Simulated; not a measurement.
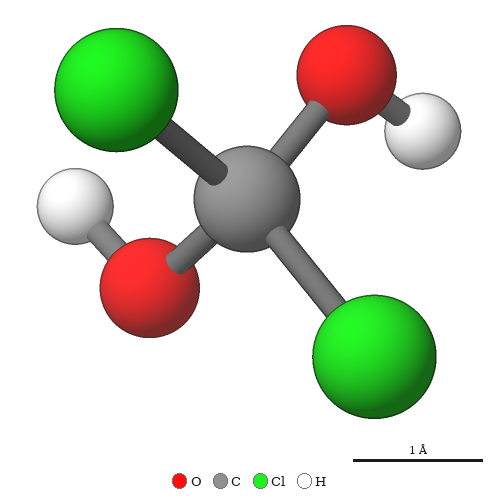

Starting geometry of the run.

The calculation was set up as follows.

```yaml
crystal:
  periodic: [false, false, false]
  atoms:
    - {symbol: O, position_ang: [-0.530361, 0.711891, 0.833289]}
    - {symbol: C, position_ang: [0.015462, 0.113494, -0.264738]}
    - {symbol: O, position_ang: [0.525778, -1.127255, -0.016090]}
    - {symbol: Cl, position_ang: [-1.200495, -0.122084, -1.551689]}
    - {symbol: Cl, position_ang: [1.280445, 1.236446, -0.838319]}
    - {symbol: H, position_ang: [-1.248761, 0.144917, 1.142960]}
    - {symbol: H, position_ang: [1.219330, -1.025410, 0.648787]}
basis:
  gaussian: {orbitals: def2-SVP}
hamiltonian: {xc: {name: revPBE}, dispersion: d3bj}
md: {timestep: 0.5 fs, n_steps: 20, ensemble: nve, temperature: 1000, initial_velocities: maxwell_boltzmann, seed: 418}
```

Command:

```sh
dft run in.yaml --threads 2 --pin off --events-out ev --progress --plain --max-ram 4352MiB
```

What the program printed (its end):

```
mean field -30190.40037314 eV, -1109.4767499245 hartree, gradient 9.3e-6 eV, S^2 0.000000; 1 other end points of the search recorded, 0 dependent functions left out
the calculation of the forces begins
reference -30190.40040300 eV, -1109.4767510217 hartree; 29, 29 occupied and 59, 59 virtual orbitals, 950 factors
md step    20: t =    10.00 fs  T =   525.3 K  F+E_penalty+E_count = -30190.82202940 eV  E_kin = 0.339513 eV  conserved = -30190.48251651 eV  (28 SCF iters, 3 dispersion substeps)
Total energy: -30190.82205925 eV, -1109.4922466033 hartree
Atom 0 at    -0.457435     0.677071     0.865573 Å, force    -1.446332     0.654141     0.416953 eV/Å
Atom 1 at    -0.090989     0.054594    -0.281576 Å, force     3.393617    -0.622804     1.339641 eV/Å
Atom 2 at     0.510500    -1.206535     0.072167 Å, force    -0.839771     1.098765    -1.279712 eV/Å
Atom 3 at    -1.205404    -0.113887    -1.583745 Å, force    -0.810132    -0.376843    -0.363229 eV/Å
Atom 4 at     1.298986     1.294423    -0.860703 Å, force    -0.384553    -0.675174    -0.027095 eV/Å
Atom 5 at    -1.280437     0.255878     1.202083 Å, force     0.129713    -0.033102    -0.053569 eV/Å
Atom 6 at     1.125022    -0.950783     0.791661 Å, force    -0.042542    -0.044984    -0.032989 eV/Å
Dipole moment:    -0.326578    -0.208783     0.424830 e Å
```

Self-consistency was reached.

Timing: the calculation behind this (7 atoms in its input) took 30 s (wall time) on 2 threads of Arm Neoverse V1. The host was shared, so the time is rough. The program was a development build.
